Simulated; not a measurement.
**Molecular dynamics of BH$_{2}$Cl$_{2}$ (part 1 of 5)**

BH$_{2}$Cl$_{2}$, multiplicity 2, computed with UKS PBE/def2-SVP.

It belongs to a series of runs on one base structure; here: dynamics from the highest image of the converged band.

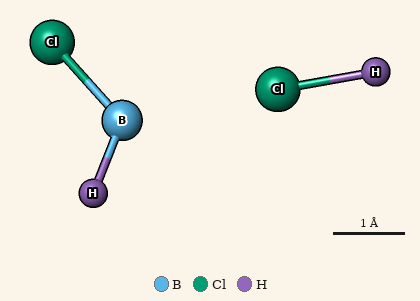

**Figure 1.** The input geometry (ball-and-stick view, seen at a tilt). Bond lengths as drawn: B–Cl 1.72 Å, B–H 1.21 Å and Cl–H 1.43 Å.

The input
```yaml
crystal:
  periodic: [false, false, false]
  atoms:
    - { symbol: B, position_ang: [-0.053627, 0.005221, -0.043581] }
    - { symbol: Cl, position_ang: [-0.034502, 0.006668, 2.232241] }
    - { symbol: H, position_ang: [1.035206, -0.003674, -0.577554] }
    - { symbol: Cl, position_ang: [-1.546335, -0.002894, -0.907791] }
    - { symbol: H, position_ang: [0.01896, -0.005321, 3.661685] }
magnetization:
  spin_polarized: true
  initial_magnetization: 1
basis:
  gaussian: { orbitals: def2-SVP }
hamiltonian:
  xc: pbe
md:
  timestep: 0.5
  n_steps: 200
  ensemble: nve
  temperature: 300.0
  initial_velocities: maxwell_boltzmann
  seed: 3464
```

Hardware: 1 thread of Arm Neoverse V2, 24 GiB of memory available, shared host.

Launched with:
```bash
dft run input.yaml --threads 1 --pin off --max-ram 2048MiB --backend cpu --events-out ev --progress --plain --runs-dir out
```

The program's output
```
Engine: dft, aarch64-unknown-linux-gnu
Functional definition: PBE
  parameter kappa = 0.804
  parameter beta = 0.06672455060314922
  exchange = pbe_x(kappa = kappa, mu = beta*pi^2/3)
  correlation = pbe_c(beta = beta)
660 factors; their error is unknown
mean field evaluation 1: about -25731.2847 eV, gradient 1.3e1 eV
mean field evaluation 2: about -25729.6681 eV, gradient 2.0e1 eV
mean field evaluation 4: about -25732.4633 eV, gradient 1.5e0 eV
mean field evaluation 8: about -25732.4794 eV, gradient 2.5e-2 eV
mean field evaluation 16: about -25732.4484 eV, gradient 3.4e-5 eV
mean field -25732.44842469 eV, -945.6500375272 hartree, gradient 3.4e-5 eV, S^2 0.756861; 1 other end points of the search recorded, 0 dependent functions left out
the calculation of the forces begins
reference -25732.44845738 eV, -945.6500387286 hartree; 21, 20 occupied and 39, 40 virtual orbitals, 660 factors
md step     0: t =     0.00 fs  T =   300.0 K  F+E_penalty+E_count = -25732.44842469 eV  E_kin = 0.116334 eV  conserved = -25732.33209069 eV  (41 SCF iters)
these checks for a lower state are left out or cut short: starts, cluster_reference, orbital_swaps, neighbouring_geometries, increment
660 factors; their error is unknown
mean field -25732.44732374 eV, -945.6499970682 hartree, gradient 4.4e-5 eV, S^2 0.756959; 0 other end points of the search recorded, 0 dependent functions left out
the calculation of the forces begins
reference -25732.44735648 eV, -945.6499982713 hartree; 21, 20 occupied and 39, 40 virtual orbitals, 660 factors
md step     1: t =     0.50 fs  T =   297.2 K  F+E_penalty+E_count = -25732.44732374 eV  E_kin = 0.115238 eV  conserved = -25732.33208532 eV  (29 SCF iters)
[... from here on the SCF iterations and repeated set-up lines of each step are left out, up to the last step ...]
md step     2: t =     1.00 fs  T =   289.3 K  F+E_penalty+E_count = -25732.44422756 eV  E_kin = 0.112171 eV  conserved = -25732.33205700 eV  (29 SCF iters)
md step     3: t =     1.50 fs  T =   277.5 K  F+E_penalty+E_count = -25732.43960481 eV  E_kin = 0.107591 eV  conserved = -25732.33201380 eV  (29 SCF iters)
md step     4: t =     2.00 fs  T =   263.5 K  F+E_penalty+E_count = -25732.43415774 eV  E_kin = 0.102192 eV  conserved = -25732.33196563 eV  (29 SCF iters)
md step     5: t =     2.50 fs  T =   249.5 K  F+E_penalty+E_count = -25732.42866953 eV  E_kin = 0.096748 eV  conserved = -25732.33192136 eV  (28 SCF iters)
md step     6: t =     3.00 fs  T =   237.2 K  F+E_penalty+E_count = -25732.42386094 eV  E_kin = 0.091973 eV  conserved = -25732.33188809 eV  (29 SCF iters)
md step     7: t =     3.50 fs  T =   228.0 K  F+E_penalty+E_count = -25732.42027480 eV  E_kin = 0.088404 eV  conserved = -25732.33187054 eV  (29 SCF iters)
md step     8: t =     4.00 fs  T =   222.6 K  F+E_penalty+E_count = -25732.41819914 eV  E_kin = 0.086328 eV  conserved = -25732.33187085 eV  (28 SCF iters)
md step     9: t =     4.50 fs  T =   221.1 K  F+E_penalty+E_count = -25732.41763242 eV  E_kin = 0.085744 eV  conserved = -25732.33188850 eV  (29 SCF iters)
md step    10: t =     5.00 fs  T =   222.7 K  F+E_penalty+E_count = -25732.41829210 eV  E_kin = 0.086372 eV  conserved = -25732.33192046 eV  (30 SCF iters)
md step    11: t =     5.50 fs  T =   226.2 K  F+E_penalty+E_count = -25732.41966586 eV  E_kin = 0.087705 eV  conserved = -25732.33196118 eV  (29 SCF iters)
md step    12: t =     6.00 fs  T =   229.8 K  F+E_penalty+E_count = -25732.42110419 eV  E_kin = 0.089101 eV  conserved = -25732.33200273 eV  (29 SCF iters)
md step    13: t =     6.50 fs  T =   231.9 K  F+E_penalty+E_count = -25732.42194870 eV  E_kin = 0.089913 eV  conserved = -25732.33203556 eV  (30 SCF iters)
md step    14: t =     7.00 fs  T =   231.1 K  F+E_penalty+E_count = -25732.42168253 eV  E_kin = 0.089632 eV  conserved = -25732.33205049 eV  (30 SCF iters)
md step    15: t =     7.50 fs  T =   227.0 K  F+E_penalty+E_count = -25732.42007570 eV  E_kin = 0.088035 eV  conserved = -25732.33204071 eV  (29 SCF iters)
md step    16: t =     8.00 fs  T =   219.9 K  F+E_penalty+E_count = -25732.41728921 eV  E_kin = 0.085285 eV  conserved = -25732.33200454 eV  (30 SCF iters)
md step    17: t =     8.50 fs  T =   211.3 K  F+E_penalty+E_count = -25732.41389561 eV  E_kin = 0.081948 eV  conserved = -25732.33194773 eV  (30 SCF iters)
md step    18: t =     9.00 fs  T =   203.5 K  F+E_penalty+E_count = -25732.41078541 eV  E_kin = 0.078902 eV  conserved = -25732.33188336 eV  (29 SCF iters)
md step    19: t =     9.50 fs  T =   198.9 K  F+E_penalty+E_count = -25732.40896175 eV  E_kin = 0.077133 eV  conserved = -25732.33182889 eV  (29 SCF iters)
md step    20: t =    10.00 fs  T =   199.8 K  F+E_penalty+E_count = -25732.40927059 eV  E_kin = 0.077470 eV  conserved = -25732.33180066 eV  (27 SCF iters)
md step    21: t =    10.50 fs  T =   207.2 K  F+E_penalty+E_count = -25732.41215137 eV  E_kin = 0.080344 eV  conserved = -25732.33180745 eV  (27 SCF iters)
md step    22: t =    11.00 fs  T =   220.9 K  F+E_penalty+E_count = -25732.41750085 eV  E_kin = 0.085653 eV  conserved = -25732.33184747 eV  (28 SCF iters)
md step    23: t =    11.50 fs  T =   239.3 K  F+E_penalty+E_count = -25732.42470234 eV  E_kin = 0.092794 eV  conserved = -25732.33190867 eV  (29 SCF iters)
md step    24: t =    12.00 fs  T =   260.0 K  F+E_penalty+E_count = -25732.43281024 eV  E_kin = 0.100837 eV  conserved = -25732.33197354 eV  (29 SCF iters)
md step    25: t =    12.50 fs  T =   280.6 K  F+E_penalty+E_count = -25732.44081857 eV  E_kin = 0.108793 eV  conserved = -25732.33202544 eV  (28 SCF iters)
md step    26: t =    13.00 fs  T =   298.8 K  F+E_penalty+E_count = -25732.44791926 eV  E_kin = 0.115866 eV  conserved = -25732.33205349 eV  (29 SCF iters)
md step    27: t =    13.50 fs  T =   313.6 K  F+E_penalty+E_count = -25732.45367427 eV  E_kin = 0.121620 eV  conserved = -25732.33205453 eV  (42 SCF iters)
md step    28: t =    14.00 fs  T =   325.0 K  F+E_penalty+E_count = -25732.45806956 eV  E_kin = 0.126037 eV  conserved = -25732.33203225 eV  (30 SCF iters)
md step    29: t =    14.50 fs  T =   333.9 K  F+E_penalty+E_count = -25732.46146147 eV  E_kin = 0.129467 eV  conserved = -25732.33199473 eV  (29 SCF iters)
md step    30: t =    15.00 fs  T =   341.7 K  F+E_penalty+E_count = -25732.46445199 eV  E_kin = 0.132500 eV  conserved = -25732.33195157 eV  (29 SCF iters)
md step    31: t =    15.50 fs  T =   350.3 K  F+E_penalty+E_count = -25732.46773593 eV  E_kin = 0.135824 eV  conserved = -25732.33191225 eV  (28 SCF iters)
md step    32: t =    16.00 fs  T =   361.2 K  F+E_penalty+E_count = -25732.47195190 eV  E_kin = 0.140068 eV  conserved = -25732.33188397 eV  (29 SCF iters)
md step    33: t =    16.50 fs  T =   375.7 K  F+E_penalty+E_count = -25732.47756246 eV  E_kin = 0.145691 eV  conserved = -25732.33187175 eV  (29 SCF iters)
md step    34: t =    17.00 fs  T =   394.3 K  F+E_penalty+E_count = -25732.48477140 eV  E_kin = 0.152893 eV  conserved = -25732.33187798 eV  (29 SCF iters)
md step    35: t =    17.50 fs  T =   416.7 K  F+E_penalty+E_count = -25732.49348410 eV  E_kin = 0.161582 eV  conserved = -25732.33190242 eV  (29 SCF iters)
md step    36: t =    18.00 fs  T =   441.9 K  F+E_penalty+E_count = -25732.50331176 eV  E_kin = 0.171370 eV  conserved = -25732.33194208 eV  (29 SCF iters)
md step    37: t =    18.50 fs  T =   468.4 K  F+E_penalty+E_count = -25732.51362021 eV  E_kin = 0.181629 eV  conserved = -25732.33199141 eV  (29 SCF iters)
md step    38: t =    19.00 fs  T =   494.0 K  F+E_penalty+E_count = -25732.52362224 eV  E_kin = 0.191580 eV  conserved = -25732.33204244 eV  (29 SCF iters)
md step    39: t =    19.50 fs  T =   516.8 K  F+E_penalty+E_count = -25732.53250800 eV  E_kin = 0.200423 eV  conserved = -25732.33208514 eV  (29 SCF iters)
md step    40: t =    20.00 fs  T =   535.1 K  F+E_penalty+E_count = -25732.53960182 eV  E_kin = 0.207492 eV  conserved = -25732.33210974 eV  (29 SCF iters)
md step    41: t =    20.50 fs  T =   547.8 K  F+E_penalty+E_count = -25732.54451713 eV  E_kin = 0.212409 eV  conserved = -25732.33210859 eV  (28 SCF iters)
md step    42: t =    21.00 fs  T =   554.9 K  F+E_penalty+E_count = -25732.54727358 eV  E_kin = 0.215194 eV  conserved = -25732.33207944 eV  (28 SCF iters)
md step    43: t =    21.50 fs  T =   557.8 K  F+E_penalty+E_count = -25732.54833090 eV  E_kin = 0.216304 eV  conserved = -25732.33202713 eV  (28 SCF iters)
md step    44: t =    22.00 fs  T =   558.4 K  F+E_penalty+E_count = -25732.54850891 eV  E_kin = 0.216545 eV  conserved = -25732.33196420 eV  (28 SCF iters)
md step    45: t =    22.50 fs  T =   559.3 K  F+E_penalty+E_count = -25732.54879199 eV  E_kin = 0.216884 eV  conserved = -25732.33190779 eV  (29 SCF iters)
md step    46: t =    23.00 fs  T =   562.7 K  F+E_penalty+E_count = -25732.55006477 eV  E_kin = 0.218191 eV  conserved = -25732.33187406 eV  (28 SCF iters)
md step    47: t =    23.50 fs  T =   569.9 K  F+E_penalty+E_count = -25732.55286435 eV  E_kin = 0.220992 eV  conserved = -25732.33187206 eV  (28 SCF iters)
md step    48: t =    24.00 fs  T =   581.1 K  F+E_penalty+E_count = -25732.55724091 eV  E_kin = 0.225341 eV  conserved = -25732.33190014 eV  (28 SCF iters)
md step    49: t =    24.50 fs  T =   595.3 K  F+E_penalty+E_count = -25732.56278080 eV  E_kin = 0.230834 eV  conserved = -25732.33194676 eV  (28 SCF iters)
md step    50: t =    25.00 fs  T =   610.6 K  F+E_penalty+E_count = -25732.56878043 eV  E_kin = 0.236785 eV  conserved = -25732.33199529 eV  (28 SCF iters)
md step    51: t =    25.50 fs  T =   625.3 K  F+E_penalty+E_count = -25732.57449957 eV  E_kin = 0.242469 eV  conserved = -25732.33203025 eV  (28 SCF iters)
md step    52: t =    26.00 fs  T =   637.9 K  F+E_penalty+E_count = -25732.57940051 eV  E_kin = 0.247358 eV  conserved = -25732.33204210 eV  (28 SCF iters)
md step    53: t =    26.50 fs  T =   648.0 K  F+E_penalty+E_count = -25732.58329898 eV  E_kin = 0.251270 eV  conserved = -25732.33202901 eV  (28 SCF iters)
md step    54: t =    27.00 fs  T =   656.0 K  F+E_penalty+E_count = -25732.58639778 eV  E_kin = 0.254402 eV  conserved = -25732.33199583 eV  (28 SCF iters)
md step    55: t =    27.50 fs  T =   663.4 K  F+E_penalty+E_count = -25732.58921614 eV  E_kin = 0.257265 eV  conserved = -25732.33195144 eV  (29 SCF iters)
md step    56: t =    28.00 fs  T =   671.9 K  F+E_penalty+E_count = -25732.59245345 eV  E_kin = 0.260547 eV  conserved = -25732.33190598 eV  (28 SCF iters)
md step    57: t =    28.50 fs  T =   683.3 K  F+E_penalty+E_count = -25732.59683040 eV  E_kin = 0.264962 eV  conserved = -25732.33186862 eV  (30 SCF iters)
md step    58: t =    29.00 fs  T =   699.1 K  F+E_penalty+E_count = -25732.60294260 eV  E_kin = 0.271096 eV  conserved = -25732.33184635 eV  (28 SCF iters)
md step    59: t =    29.50 fs  T =   720.3 K  F+E_penalty+E_count = -25732.61114862 eV  E_kin = 0.279306 eV  conserved = -25732.33184305 eV  (29 SCF iters)
md step    60: t =    30.00 fs  T =   746.9 K  F+E_penalty+E_count = -25732.62150497 eV  E_kin = 0.289645 eV  conserved = -25732.33185978 eV  (28 SCF iters)
md step    61: t =    30.50 fs  T =   778.4 K  F+E_penalty+E_count = -25732.63375052 eV  E_kin = 0.301856 eV  conserved = -25732.33189413 eV  (28 SCF iters)
md step    62: t =    31.00 fs  T =   813.4 K  F+E_penalty+E_count = -25732.64734337 eV  E_kin = 0.315402 eV  conserved = -25732.33194095 eV  (28 SCF iters)
md step    63: t =    31.50 fs  T =   849.8 K  F+E_penalty+E_count = -25732.66154559 eV  E_kin = 0.329553 eV  conserved = -25732.33199233 eV  (28 SCF iters)
md step    64: t =    32.00 fs  T =   885.8 K  F+E_penalty+E_count = -25732.67555015 eV  E_kin = 0.343512 eV  conserved = -25732.33203849 eV  (29 SCF iters)
md step    65: t =    32.50 fs  T =   919.5 K  F+E_penalty+E_count = -25732.68863439 eV  E_kin = 0.356565 eV  conserved = -25732.33206961 eV  (29 SCF iters)
md step    66: t =    33.00 fs  T =   949.6 K  F+E_penalty+E_count = -25732.70031322 eV  E_kin = 0.368235 eV  conserved = -25732.33207853 eV  (29 SCF iters)
md step    67: t =    33.50 fs  T =   975.8 K  F+E_penalty+E_count = -25732.71045203 eV  E_kin = 0.378390 eV  conserved = -25732.33206241 eV  (29 SCF iters)
md step    68: t =    34.00 fs  T =   998.7 K  F+E_penalty+E_count = -25732.71930180 eV  E_kin = 0.387276 eV  conserved = -25732.33202601 eV  (28 SCF iters)
md step    69: t =    34.50 fs  T =  1019.8 K  F+E_penalty+E_count = -25732.72742288 eV  E_kin = 0.395442 eV  conserved = -25732.33198102 eV  (28 SCF iters)
md step    70: t =    35.00 fs  T =  1040.7 K  F+E_penalty+E_count = -25732.73550315 eV  E_kin = 0.403560 eV  conserved = -25732.33194317 eV  (29 SCF iters)
md step    71: t =    35.50 fs  T =  1062.9 K  F+E_penalty+E_count = -25732.74411742 eV  E_kin = 0.412191 eV  conserved = -25732.33192673 eV  (28 SCF iters)
md step    72: t =    36.00 fs  T =  1087.1 K  F+E_penalty+E_count = -25732.75351025 eV  E_kin = 0.421572 eV  conserved = -25732.33193865 eV  (28 SCF iters)
md step    73: t =    36.50 fs  T =  1112.8 K  F+E_penalty+E_count = -25732.76348895 eV  E_kin = 0.431513 eV  conserved = -25732.33197618 eV  (28 SCF iters)
md step    74: t =    37.00 fs  T =  1138.4 K  F+E_penalty+E_count = -25732.77347033 eV  E_kin = 0.441443 eV  conserved = -25732.33202700 eV  (28 SCF iters)
md step    75: t =    37.50 fs  T =  1162.0 K  F+E_penalty+E_count = -25732.78266773 eV  E_kin = 0.450593 eV  conserved = -25732.33207435 eV  (28 SCF iters)
md step    76: t =    38.00 fs  T =  1181.7 K  F+E_penalty+E_count = -25732.79034541 eV  E_kin = 0.458242 eV  conserved = -25732.33210361 eV  (28 SCF iters)
md step    77: t =    38.50 fs  T =  1196.4 K  F+E_penalty+E_count = -25732.79604851 eV  E_kin = 0.463943 eV  conserved = -25732.33210576 eV  (28 SCF iters)
md step    78: t =    39.00 fs  T =  1206.0 K  F+E_penalty+E_count = -25732.79974305 eV  E_kin = 0.467663 eV  conserved = -25732.33207955 eV  (28 SCF iters)
md step    79: t =    39.50 fs  T =  1211.5 K  F+E_penalty+E_count = -25732.80183883 eV  E_kin = 0.469809 eV  conserved = -25732.33203019 eV  (30 SCF iters)
md step    80: t =    40.00 fs  T =  1215.0 K  F+E_penalty+E_count = -25732.80311188 eV  E_kin = 0.471145 eV  conserved = -25732.33196671 eV  (28 SCF iters)
md step    81: t =    40.50 fs  T =  1218.9 K  F+E_penalty+E_count = -25732.80456481 eV  E_kin = 0.472665 eV  conserved = -25732.33189935 eV  (28 SCF iters)
md step    82: t =    41.00 fs  T =  1226.0 K  F+E_penalty+E_count = -25732.80726559 eV  E_kin = 0.475428 eV  conserved = -25732.33183740 eV  (28 SCF iters)
md step    83: t =    41.50 fs  T =  1238.9 K  F+E_penalty+E_count = -25732.81219782 eV  E_kin = 0.480409 eV  conserved = -25732.33178838 eV  (28 SCF iters)
md step    84: t =    42.00 fs  T =  1259.4 K  F+E_penalty+E_count = -25732.82014141 eV  E_kin = 0.488384 eV  conserved = -25732.33175754 eV  (28 SCF iters)
md step    85: t =    42.50 fs  T =  1289.0 K  F+E_penalty+E_count = -25732.83159301 eV  E_kin = 0.499846 eV  conserved = -25732.33174699 eV  (29 SCF iters)
md step    86: t =    43.00 fs  T =  1328.0 K  F+E_penalty+E_count = -25732.84673120 eV  E_kin = 0.514974 eV  conserved = -25732.33175673 eV  (28 SCF iters)
md step    87: t =    43.50 fs  T =  1376.1 K  F+E_penalty+E_count = -25732.86542310 eV  E_kin = 0.533639 eV  conserved = -25732.33178413 eV  (28 SCF iters)
md step    88: t =    44.00 fs  T =  1432.4 K  F+E_penalty+E_count = -25732.88727348 eV  E_kin = 0.555450 eV  conserved = -25732.33182384 eV  (28 SCF iters)
md step    89: t =    44.50 fs  T =  1495.3 K  F+E_penalty+E_count = -25732.91171354 eV  E_kin = 0.579845 eV  conserved = -25732.33186893 eV  (28 SCF iters)
md step    90: t =    45.00 fs  T =  1563.3 K  F+E_penalty+E_count = -25732.93811815 eV  E_kin = 0.606207 eV  conserved = -25732.33191141 eV  (28 SCF iters)
md step    91: t =    45.50 fs  T =  1634.9 K  F+E_penalty+E_count = -25732.96593530 eV  E_kin = 0.633991 eV  conserved = -25732.33194430 eV  (28 SCF iters)
md step    92: t =    46.00 fs  T =  1709.3 K  F+E_penalty+E_count = -25732.99479606 eV  E_kin = 0.662833 eV  conserved = -25732.33196319 eV  (28 SCF iters)
md step    93: t =    46.50 fs  T =  1786.1 K  F+E_penalty+E_count = -25733.02457112 eV  E_kin = 0.692601 eV  conserved = -25732.33196987 eV  (28 SCF iters)
md step    94: t =    47.00 fs  T =  1865.4 K  F+E_penalty+E_count = -25733.05533630 eV  E_kin = 0.723364 eV  conserved = -25732.33197186 eV  (28 SCF iters)
md step    95: t =    47.50 fs  T =  1947.7 K  F+E_penalty+E_count = -25733.08724221 eV  E_kin = 0.755261 eV  conserved = -25732.33198148 eV  (27 SCF iters)
md step    96: t =    48.00 fs  T =  2032.9 K  F+E_penalty+E_count = -25733.12031260 eV  E_kin = 0.788301 eV  conserved = -25732.33201121 eV  (27 SCF iters)
md step    97: t =    48.50 fs  T =  2120.2 K  F+E_penalty+E_count = -25733.15424245 eV  E_kin = 0.822174 eV  conserved = -25732.33206832 eV  (27 SCF iters)
md step    98: t =    49.00 fs  T =  2207.8 K  F+E_penalty+E_count = -25733.18828381 eV  E_kin = 0.856134 eV  conserved = -25732.33214992 eV  (28 SCF iters)
md step    99: t =    49.50 fs  T =  2292.7 K  F+E_penalty+E_count = -25733.22128717 eV  E_kin = 0.889044 eV  conserved = -25732.33224334 eV  (28 SCF iters)
md step   100: t =    50.00 fs  T =  2371.4 K  F+E_penalty+E_count = -25733.25189699 eV  E_kin = 0.919567 eV  conserved = -25732.33233008 eV  (28 SCF iters)
md step   101: t =    50.50 fs  T =  2440.7 K  F+E_penalty+E_count = -25733.27883816 eV  E_kin = 0.946446 eV  conserved = -25732.33239203 eV  (27 SCF iters)
md step   102: t =    51.00 fs  T =  2498.3 K  F+E_penalty+E_count = -25733.30119639 eV  E_kin = 0.968779 eV  conserved = -25732.33241780 eV  (27 SCF iters)
md step   103: t =    51.50 fs  T =  2543.2 K  F+E_penalty+E_count = -25733.31860131 eV  E_kin = 0.986197 eV  conserved = -25732.33240479 eV  (27 SCF iters)
md step   104: t =    52.00 fs  T =  2576.0 K  F+E_penalty+E_count = -25733.33127335 eV  E_kin = 0.998915 eV  conserved = -25732.33235848 eV  (27 SCF iters)
md step   105: t =    52.50 fs  T =  2598.5 K  F+E_penalty+E_count = -25733.33994296 eV  E_kin = 1.007652 eV  conserved = -25732.33229054 eV  (27 SCF iters)
md step   106: t =    53.00 fs  T =  2613.5 K  F+E_penalty+E_count = -25733.34567695 eV  E_kin = 1.013463 eV  conserved = -25732.33221364 eV  (27 SCF iters)
md step   107: t =    53.50 fs  T =  2624.0 K  F+E_penalty+E_count = -25733.34967344 eV  E_kin = 1.017533 eV  conserved = -25732.33214046 eV  (27 SCF iters)
md step   108: t =    54.00 fs  T =  2632.9 K  F+E_penalty+E_count = -25733.35306620 eV  E_kin = 1.020985 eV  conserved = -25732.33208103 eV  (27 SCF iters)
md step   109: t =    54.50 fs  T =  2642.5 K  F+E_penalty+E_count = -25733.35676405 eV  E_kin = 1.024721 eV  conserved = -25732.33204256 eV  (27 SCF iters)
md step   110: t =    55.00 fs  T =  2654.4 K  F+E_penalty+E_count = -25733.36133513 eV  E_kin = 1.029306 eV  conserved = -25732.33202902 eV  (27 SCF iters)
md step   111: t =    55.50 fs  T =  2668.8 K  F+E_penalty+E_count = -25733.36694719 eV  E_kin = 1.034907 eV  conserved = -25732.33204015 eV  (26 SCF iters)
md step   112: t =    56.00 fs  T =  2685.3 K  F+E_penalty+E_count = -25733.37337239 eV  E_kin = 1.041300 eV  conserved = -25732.33207197 eV  (26 SCF iters)
md step   113: t =    56.50 fs  T =  2702.4 K  F+E_penalty+E_count = -25733.38005029 eV  E_kin = 1.047932 eV  conserved = -25732.33211825 eV  (27 SCF iters)
```

The PBE/def2-SVP dynamics run behind this (5 atoms in its input) needed 5.1 min of wall time on one thread of Arm Neoverse V2. The machine was shared with other jobs. The program was a development build.
